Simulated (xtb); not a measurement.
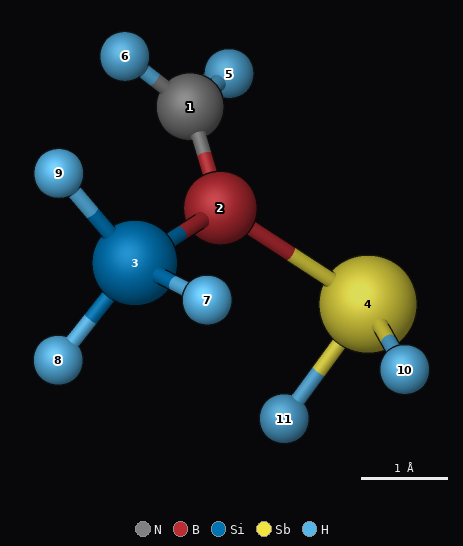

Figure 1. The structure (ball-and-stick view, seen at a tilt; atoms are numbered from 1 in the order of the input). Sticks mark near contacts. Bond lengths as drawn: B–N 1.38 Å, B–Sb 2.25 Å, B–Si 1.96 Å, H–N 1.01 Å, H–Sb 1.69 Å and H–Si 1.47 to 1.48 Å.

## BSiSbNH7 (charge +1): property calculation

The run: property calculation of BSiSbNH7, charge +1, multiplicity 2. Method and program: GFN2-xTB (xtb 6.7.1 later snapshot).

The geometry is that of the parent species in another charge or spin state. The geometry comes from this level: GFN2-xTB.

**Input (geom.xyz)**
```
11

N     -1.01645     1.50956    -0.10281
B     -0.16462     0.43419    -0.22278
Si     0.24308    -0.68917     1.33623
Sb     0.66524     0.05554    -2.27697
H     -1.28504     2.12379    -0.85803
H     -1.46044     1.77483     0.76394
H      1.67425    -0.97206     1.52898
H     -0.43050    -1.99792     1.30137
H     -0.19796    -0.06784     2.60384
H      2.05421    -0.71097    -1.70180
H     -0.08176    -1.45996    -2.37197
```

**File xcontrol**
```
$cube
   step=0.4
$write
   density=true
   spin density=true
$end
```

Hardware: 1 thread of Arm Neoverse V1, 24 GiB of memory available, shared host.

Command:
```bash
xtb geom.xyz --chrg 1 -u 1 --input xcontrol > xtb.out
```

**Output**
```
* xtb version 6.7.1
   ID    Z sym.   atoms
    1    7 N      1
    2    5 B      2
    3   14 Si     3
    4   51 Sb     4
    5    1 H      5-11

           -------------------------------------------------
          |                Calculation Setup                |
           -------------------------------------------------

          program call               : xtb geom.xyz --chrg 1 -u 1 --input xcontrol
          coordinate file            : geom.xyz
          omp threads                :                     1

           -------------------------------------------------
          |                 G F N 2 - x T B                 |
           -------------------------------------------------

      * Hamiltonian:
        H0-scaling (s, p, d)           1.850000    2.230000    2.230000
        zeta-weighting                 0.500000
      * Dispersion:
        s8                             2.700000
        a1                             0.520000
        a2                             5.000000
        s9                             5.000000
      * Repulsion:
        kExp                           1.500000    1.000000
        rExp                           1.000000
      * Coulomb:
        alpha                          2.000000
        third order                    shell-resolved
        anisotropic                    true
        a3                             3.000000
        a5                             4.000000
        cn-shift                       1.200000
        cn-exp                         4.000000
        max-rad                        5.000000

          ...................................................
          :                      SETUP                      :
          :.................................................:
          :  # basis functions                  35          :
          :  # atomic orbitals                  33          :
          :  # shells                           17          :
          :  # electrons                        23          :
          :  max. iterations                   250          :
          :  Hamiltonian                  GFN2-xTB          :
          :  restarted?                      false          :
          :  GBSA solvation                  false          :
          :  PC potential                    false          :
          :  electronic temp.          300.0000000     K    :
          :  accuracy                    1.0000000          :
          :  -> integral cutoff          0.2500000E+02      :
          :  -> integral neglect         0.1000000E-07      :
          :  -> SCF convergence          0.1000000E-05 Eh   :
          :  -> wf. convergence          0.1000000E-03 e    :
          :  Broyden damping             0.4000000          :
          :  net charge                          1          :
          :  unpaired electrons                  1          :
          ...................................................

 iter      E             dE          RMSdq      gap      omega  full diag
   1    -10.9429107 -0.109429E+02  0.111E+01    2.55       0.0  T
   2    -10.8433081  0.996026E-01  0.115E+01    0.85       1.0  T
   3    -11.2640639 -0.420756E+00  0.451E+00    2.76       1.0  T
   4    -11.1926000  0.714639E-01  0.639E+00    2.14       1.0  T
   5    -11.2688169 -0.762169E-01  0.405E+00    2.30       1.0  T
   6    -11.3065747 -0.377578E-01  0.890E-01    2.66       1.0  T
   7    -11.3075966 -0.102194E-02  0.394E-01    2.66       1.0  T
   8    -11.3077023 -0.105701E-03  0.167E-01    2.69       1.0  T
   9    -11.3077108 -0.848471E-05  0.314E-02    2.69       1.0  T
  10    -11.3077107  0.121241E-06  0.104E-02    2.69       2.9  T
  11    -11.3077107 -0.387903E-09  0.910E-03    2.69       3.3  T
  12    -11.3077112 -0.481033E-06  0.345E-03    2.69       8.7  T
  13    -11.3077112 -0.319304E-07  0.108E-03    2.69      28.0  T
  14    -11.3077112  0.241183E-08  0.102E-03    2.69      29.4  T
  15    -11.3077112 -0.241096E-08  0.322E-04    2.69      93.7  T
  16    -11.3077112 -0.266658E-09  0.153E-04    2.69     197.2  T

   *** convergence criteria satisfied after 16 iterations ***

         #    Occupation            Energy/Eh            Energy/eV
      -------------------------------------------------------------
         1        2.0000           -1.0142279             -27.5985
       ...           ...                  ...                  ...
         6        2.0000           -0.6418581             -17.4658
         7        2.0000           -0.6002801             -16.3345
         8        2.0000           -0.5911339             -16.0856
         9        2.0000           -0.5782692             -15.7355
        10        2.0000           -0.5756760             -15.6649
        11        2.0000           -0.5726294             -15.5820
        12        1.0000           -0.5342458             -14.5376 (HOMO)
        13                         -0.4355038             -11.8507 (LUMO)
        14                         -0.3845853             -10.4651
        15                         -0.3703972             -10.0790
        16                         -0.3381294              -9.2010
        17                         -0.3255470              -8.8586
       ...                                ...                  ...
        33                          0.5948356              16.1863
      -------------------------------------------------------------
                  HL-Gap            0.0987420 Eh            2.6869 eV
             Fermi-level           -0.5191462 Eh          -14.1267 eV

 SCC (total)                   0 d,  0 h,  0 min,  0.007 sec
 SCC setup                      ...        0 min,  0.000 sec (  1.026%)
 Dispersion                     ...        0 min,  0.000 sec (  0.668%)
 classical contributions        ...        0 min,  0.000 sec (  0.128%)
 integral evaluation            ...        0 min,  0.001 sec ( 12.036%)
 iterations                     ...        0 min,  0.004 sec ( 63.901%)
 molecular gradient             ...        0 min,  0.001 sec ( 20.645%)
 printout                       ...        0 min,  0.000 sec (  1.383%)

         :::::::::::::::::::::::::::::::::::::::::::::::::::::
         ::                     SUMMARY                     ::
         :::::::::::::::::::::::::::::::::::::::::::::::::::::
         :: total energy             -11.202445922991 Eh    ::
         :: gradient norm              0.056770282359 Eh/a0 ::
         :: HOMO-LUMO gap              2.686905391765 eV    ::
         ::.................................................::
         :: SCC energy               -11.307695972651 Eh    ::
         :: -> isotropic ES            0.121210001134 Eh    ::
         :: -> anisotropic ES         -0.002529669034 Eh    ::
         :: -> anisotropic XC          0.005036981047 Eh    ::
         :: -> dispersion             -0.006230896884 Eh    ::
         :: repulsion energy           0.105250049661 Eh    ::
         :: add. restraining           0.000000000000 Eh    ::
         :: total charge               1.000000000073 e     ::
         :::::::::::::::::::::::::::::::::::::::::::::::::::::

           -------------------------------------------------
          |                Property Printout                |
           -------------------------------------------------

    * Orbital Energies and Occupations

         #    Occupation            Energy/Eh            Energy/eV
      -------------------------------------------------------------
         1        2.0000           -1.0142279             -27.5985
         2        2.0000           -0.8858209             -24.1044
         3        2.0000           -0.8038276             -21.8733
         4        2.0000           -0.7234087             -19.6850
         5        2.0000           -0.7165521             -19.4984
         6        2.0000           -0.6418581             -17.4658
         7        2.0000           -0.6002801             -16.3345
         8        2.0000           -0.5911339             -16.0856
         9        2.0000           -0.5782692             -15.7355
        10        2.0000           -0.5756760             -15.6649
        11        2.0000           -0.5726294             -15.5820
        12        1.0000           -0.5342458             -14.5376 (HOMO)
        13                         -0.4355038             -11.8507 (LUMO)
        14                         -0.3845853             -10.4651
        15                         -0.3703972             -10.0790
        16                         -0.3381294              -9.2010
        17                         -0.3255470              -8.8586
        18                         -0.3163582              -8.6085
        19                         -0.2589455              -7.0463
        20                         -0.2454371              -6.6787
        21                         -0.2194323              -5.9711
        22                         -0.1859654              -5.0604
        23                         -0.1394381              -3.7943
       ...                                ...                  ...
        33                          0.5948356              16.1863
      -------------------------------------------------------------
                  HL-Gap            0.0987420 Eh            2.6869 eV
             Fermi-level           -0.5191462 Eh          -14.1267 eV

     #   Z          covCN         q      C6AA      α(0)
     1   7          2.586    -0.285    27.357     7.768
     2   5          2.722     0.185    18.606     7.229
     3  14          3.698     0.430    98.919    19.049
     4  51          2.861     0.367   358.473    36.047
     5   1          0.860     0.216     1.030     1.590
     6   1          0.860     0.222     1.002     1.568
     7   1          0.916    -0.054     4.188     3.201
     8   1          0.916    -0.045     3.974     3.118
     9   1          0.914    -0.042     3.896     3.087
    10   1          0.942     0.006     2.954     2.687
    11   1          0.941    -0.000     3.059     2.734

 Mol. C6AA /au·bohr⁶  :       2466.111243
 Mol. C8AA /au·bohr⁸  :     137338.889827
 Mol. α(0) /au        :         88.076735

Wiberg/Mayer (AO) data.
largest (>0.10) Wiberg bond orders for each atom

 ---------------------------------------------------------------------------
     #   Z sym  total        # sym  WBO       # sym  WBO       # sym  WBO
 ---------------------------------------------------------------------------
     1   7      3.488 --     2      1.632     5      0.924     6      0.924
     2   5      3.350 --     1      1.632     3      0.769     4      0.710
     3  14      3.494 --     7      0.890     8      0.882     9      0.870
                             2      0.769
     4  51      2.702 --    10      0.913    11      0.913     2      0.710
     5   1      0.953 --     1      0.924
     6   1      0.951 --     1      0.924
     7   1      0.997 --     3      0.890
     8   1      0.998 --     3      0.882
     9   1      0.997 --     3      0.870
    10   1      1.000 --     4      0.913
    11   1      1.000 --     4      0.913
 ---------------------------------------------------------------------------

Topologies differ in total number of bonds
Writing topology from bond orders to xtbtopo.mol

molecular dipole:
                 x           y           z       tot (Debye)
 q only:       -0.083       0.694      -1.034
   full:       -0.352       1.338      -1.505       5.196
molecular quadrupole (traceless):
                xx          xy          yy          xz          yz          zz
 q only:       -4.190      -4.064      -1.819      -3.003      -1.595       6.009
  q+dip:       -4.386      -4.557      -1.080      -2.970      -2.853       5.466
   full:       -4.097      -3.889      -2.214      -3.277      -2.063       6.311

 cube_pthr     :   0.050
 cube_step     :   0.400
 cube_boundoffset     :   3.000
 non-zero P (%):   3.651   nmat:      23
 Grid Boundaries (x y z) :
   6.8818943024565549        7.0133814462076449        7.9205444723316871
  -5.7598316214406760       -6.7755216189016707       -7.4823736758159463
 Total # of points       43680
 writing spindensity.cub
 N    (numint) :  0.849
cpu  time for cube

 cube_pthr     :   0.050
 cube_step     :   0.400
 cube_boundoffset     :   3.000
 non-zero P (%):  23.492   nmat:     148
 Grid Boundaries (x y z) :
   6.8818943024565549        7.0133814462076449        7.9205444723316871
  -5.7598316214406760       -6.7755216189016707       -7.4823736758159463
 Total # of points       43680
 writing density.cub
 N    (numint) : 14.339
cpu  time for cube

           -------------------------------------------------
          | TOTAL ENERGY              -11.202445922991 Eh   |
          | GRADIENT NORM               0.056770282359 Eh/α |
          | HOMO-LUMO GAP               2.686905391765 eV   |
           -------------------------------------------------

------------------------------------------------------------------------
------------------------------------------------------------------------
 total:
 *  cpu-time:     0 d,  0 h,  0 min,  0.459 sec
 * ratio c/w:     1.000 speedup
 SCF:
 *  cpu-time:     0 d,  0 h,  0 min,  0.007 sec
 * ratio c/w:     1.000 speedup
```

**Standard error**
```
normal termination of xtb
```

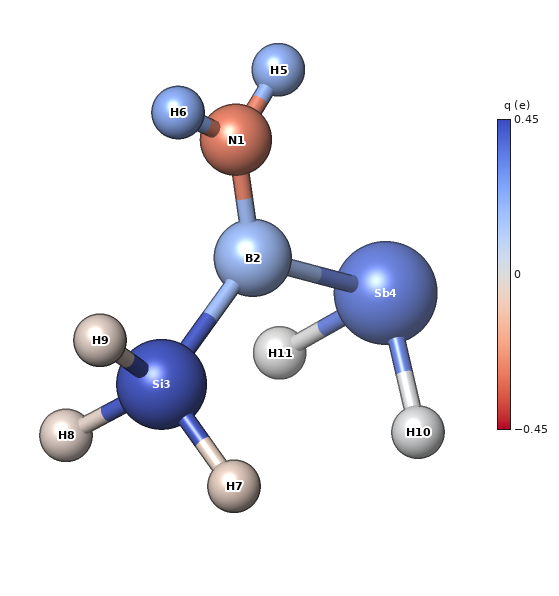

Figure 2. Mulliken charges, as the colour of each atom (ball-and-stick view, seen at a tilt; atoms are numbered from 1 in the order of the input). By element: N −0.28, B +0.18, Si +0.43, Sb +0.37 and H −0.05 to +0.22 e.

**Key numbers**

```json
{"quantity": "outcome", "value": "converged"}
{"quantity": "electrons treated", "value": "23"}
{"quantity": "total energy", "value": "−11.202446 hartree"}
{"quantity": "dispersion energy", "value": "−0.006231 hartree"}
{"quantity": "basis functions", "value": "35"}
{"quantity": "peak memory", "value": "0.075 GiB"}
```

The record of the run, not the program, notes: no spin polarisation: high-spin states lie too high.
